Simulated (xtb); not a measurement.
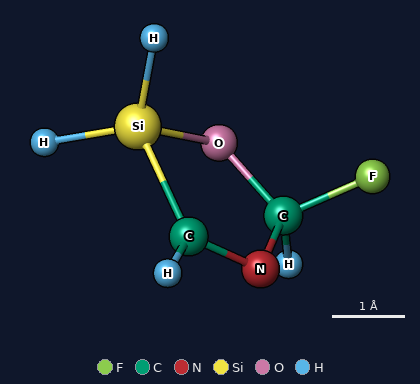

**Figure 1.** The input geometry (ball-and-stick view, seen at a tilt). Bond lengths as drawn: C–F 1.37 Å, C–H 1.08 to 1.10 Å, C–N 1.26 to 1.43 Å, C–O 1.38 Å, C–Si 1.91 Å, H–Si 1.45 Å and O–Si 1.64 Å.

# Energy and gradient calculation, with input and output: C2H4FNOSi

System: C2H4FNOSi, SMILES FC1N=C[SiH2]O1.
Method: GFN0-xTB (xtb 6.7.1).

The geometry was optimised with GFN2-xTB.

Log:
```
* xtb version 6.7.1
   ID    Z sym.   atoms
    1    9 F      1
    2    6 C      2, 4
    3    7 N      3
    4   14 Si     5
    5    8 O      6
    6    1 H      7-10

           -------------------------------------------------
          |                Calculation Setup                |
           -------------------------------------------------

          program call               : xtb start.xyz --grad -c 0 -u 0 --gfn 0
          coordinate file            : start.xyz
          omp threads                :                     1

           -------------------------------------------------
          |                 G F N 0 - x T B                 |
           -------------------------------------------------

      * Hamiltonian:
        H0-scaling (s, p, d)           2.000000    2.486800    2.270000
        zeta-weighting                 1.000000
      * Dispersion:
        s8                             2.850000
        a1                             0.800000
        a2                             4.600000
        s9                             0.000000
      * Repulsion:
        kExp                           1.500000
        rExp                           1.000000
      * Coulomb:
        alpha                          0.000000
        third order                    atomic
        anisotropic                    false
      * Polar bond correction:
        rad-shift                      0.053700
        strength                      -0.012900
        en-exp                         3.484700
        en-scale                       0.509700

          ...................................................
          :                      SETUP                      :
          :.................................................:
          :  # basis functions                  38          :
          :  # atomic orbitals                  37          :
          :  # shells                           21          :
          :  # electrons                        34          :
          :  electronic temp.          300.0000000     K    :
          :  accuracy                    1.0000000          :
          :  -> integral cutoff          0.2500000E+02      :
          :  -> integral neglect         0.1000000E-07      :
          ...................................................
  Checking positiv definite overlap ...  done.

         #    Occupation            Energy/Eh            Energy/eV
      -------------------------------------------------------------
         1        2.0000           -0.8162337             -22.2108
       ...           ...                  ...                  ...
        11        2.0000           -0.4794431             -13.0463
        12        2.0000           -0.4719254             -12.8417
        13        2.0000           -0.4426836             -12.0460
        14        2.0000           -0.4388176             -11.9408
        15        2.0000           -0.4338481             -11.8056
        16        2.0000           -0.4250784             -11.5670
        17        2.0000           -0.4085267             -11.1166 (HOMO)
        18                         -0.3067814              -8.3479 (LUMO)
        19                         -0.2287602              -6.2249
        20                         -0.2044020              -5.5621
        21                         -0.1675361              -4.5589
        22                         -0.1240596              -3.3758
       ...                                ...                  ...
        37                          0.7966759              21.6787
      -------------------------------------------------------------
                  HL-Gap            0.1017453 Eh            2.7686 eV
             Fermi-level            0.0000000 Eh            0.0000 eV

 EHT (total)                   0 d,  0 h,  0 min,  0.004 sec
 EHT setup                      ...        0 min,  0.000 sec (  2.389%)
 Coordination number            ...        0 min,  0.000 sec (  1.422%)
 EEQ model density              ...        0 min,  0.000 sec (  1.293%)
 D4 Dispersion                  ...        0 min,  0.000 sec (  4.739%)
 Integral evaluation            ...        0 min,  0.001 sec ( 27.844%)
 Cholesky factorization         ...        0 min,  0.000 sec (  2.680%)
 Zeroth order Hamiltonian       ...        0 min,  0.001 sec ( 14.326%)
 Gradient calculation           ...        0 min,  0.002 sec ( 40.623%)

         :::::::::::::::::::::::::::::::::::::::::::::::::::::
         ::                     SUMMARY                     ::
         :::::::::::::::::::::::::::::::::::::::::::::::::::::
         :: total energy             -18.342426145973 Eh    ::
         :: gradient norm              0.045006802078 Eh/a0 ::
         :: HOMO-LUMO gap              2.768630350281 eV    ::
         ::.................................................::
         :: H0 energy                -18.308949915830 Eh    ::
         :: repulsion energy           0.160086255450 Eh    ::
         :: electrostat energy        -0.143620009128 Eh    ::
         :: -> Gsolv                   0.000000000000 Eh    ::
         ::    -> Gsasa                0.000000000000 Eh    ::
         ::    -> Gshift               0.000000000000 Eh    ::
         :: dispersion energy         -0.002823360332 Eh    ::
         :: short-range corr.         -0.047119116132 Eh    ::
         :: add. restraining           0.000000000000 Eh    ::
         :: total charge              -0.000000000000 e     ::
         :::::::::::::::::::::::::::::::::::::::::::::::::::::

           -------------------------------------------------
          |                Property Printout                |
           -------------------------------------------------

    * Orbital Energies and Occupations

         #    Occupation            Energy/Eh            Energy/eV
      -------------------------------------------------------------
         1        2.0000           -0.8162337             -22.2108
       ...           ...                  ...                  ...
         5        2.0000           -0.5929685             -16.1355
         6        2.0000           -0.5758101             -15.6686
         7        2.0000           -0.5428380             -14.7714
         8        2.0000           -0.5274637             -14.3530
         9        2.0000           -0.5048480             -13.7376
        10        2.0000           -0.4863529             -13.2343
        11        2.0000           -0.4794431             -13.0463
        12        2.0000           -0.4719254             -12.8417
        13        2.0000           -0.4426836             -12.0460
        14        2.0000           -0.4388176             -11.9408
        15        2.0000           -0.4338481             -11.8056
        16        2.0000           -0.4250784             -11.5670
        17        2.0000           -0.4085267             -11.1166 (HOMO)
        18                         -0.3067814              -8.3479 (LUMO)
        19                         -0.2287602              -6.2249
        20                         -0.2044020              -5.5621
        21                         -0.1675361              -4.5589
        22                         -0.1240596              -3.3758
        23                         -0.1105532              -3.0083
        24                         -0.0969678              -2.6386
        25                         -0.0880533              -2.3961
        26                         -0.0298827              -0.8131
        27                         -0.0168656              -0.4589
        28                          0.0398768               1.0851
       ...                                ...                  ...
        37                          0.7966759              21.6787
      -------------------------------------------------------------
                  HL-Gap            0.1017453 Eh            2.7686 eV
             Fermi-level            0.0000000 Eh            0.0000 eV

     #   Z          covCN         q      C6AA      α(0)
     1   9 F        0.786    -0.251    11.826     3.961
     2   6 C        3.777     0.871    11.796     4.952
     3   7 N        1.893    -0.699    41.140     9.545
     4   6 C        2.803     0.025    28.951     8.787
     5  14 Si       3.771     0.591   134.104    21.388
     6   8 O        1.622    -0.584    24.606     6.709
     7   1 H        0.923    -0.009     3.222     2.807
     8   1 H        0.926     0.155     1.358     1.822
     9   1 H        0.921    -0.051     4.105     3.169
    10   1 H        0.921    -0.048     4.037     3.142

 Mol. C6AA /au·bohr⁶  :       1746.934347
 Mol. C8AA /au·bohr⁸  :      54719.672325
 Mol. α(0) /au        :         66.283012

Wiberg/Mayer (AO) data.
largest (>0.10) Wiberg bond orders for each atom

 ---------------------------------------------------------------------------
     #   Z sym  total        # sym  WBO       # sym  WBO       # sym  WBO
 ---------------------------------------------------------------------------
     1   9 F    1.004 --     2 C    0.874
     2   6 C    3.838 --     6 O    1.002     3 N    0.972     7 H    0.950
                             1 F    0.874
     3   7 N    2.994 --     4 C    1.869     2 C    0.972
     4   6 C    3.787 --     3 N    1.869     8 H    0.962     5 Si   0.865
     5  14 Si   3.891 --     6 O    1.103    10 H    0.891     9 H    0.890
                             4 C    0.865
     6   8 O    2.236 --     5 Si   1.103     2 C    1.002
     7   1 H    1.034 --     2 C    0.950
     8   1 H    1.013 --     4 C    0.962
     9   1 H    0.929 --     5 Si   0.890
    10   1 H    0.931 --     5 Si   0.891
 ---------------------------------------------------------------------------

Topologies differ in total number of bonds
Writing topology from bond orders to xtbtopo.mol

 dipole moment from electron density (au)
     X       Y       Z
   1.5956   0.1051  -0.3462  total (Debye):    4.159

           -------------------------------------------------
          | TOTAL ENERGY              -18.342426145973 Eh   |
          | GRADIENT NORM               0.045006802078 Eh/α |
          | HOMO-LUMO GAP               2.768630350281 eV   |
           -------------------------------------------------

------------------------------------------------------------------------
------------------------------------------------------------------------
 total:
 *  cpu-time:     0 d,  0 h,  0 min,  0.021 sec
 * ratio c/w:     0.999 speedup
 SCF:
 *  cpu-time:     0 d,  0 h,  0 min,  0.005 sec
 * ratio c/w:     0.995 speedup
```

Standard error:
```
normal termination of xtb
```

This output came from the following input.

Input file (start.xyz):
```
10
start
F     -2.20733     0.51254     0.47918
C     -1.00665    -0.04363     0.82209
N     -0.75955    -1.14814    -0.04430
C      0.26632    -0.99632    -0.76520
Si     1.09737     0.68343    -0.40757
O     -0.03565     0.93073     0.75870
H     -1.12006    -0.39918     1.85814
H      0.50916    -1.79286    -1.45129
H      2.38489     0.57513     0.25771
H      0.95450     1.62711    -1.50457
```

Launch command:
```bash
xtb start.xyz --grad -c 0 -u 0 --gfn 0 | tee run.log
```

Summary:

| quantity | value |
| --- | --- |
| outcome | converged |
| electrons treated | 34 |
| total energy | −18.342426 hartree |
| dispersion energy | −0.002823 hartree |
| basis functions | 38 |
| largest force | 1.215 eV/Å |
| HOMO | −11.12 eV |
| LUMO | −8.35 eV |
| dipole moment | 4.16 D |
| hardware | 1 thread of Intel Xeon (Sapphire Rapids), 192 GiB of memory available, shared host |
| peak memory | 0.07 GiB |
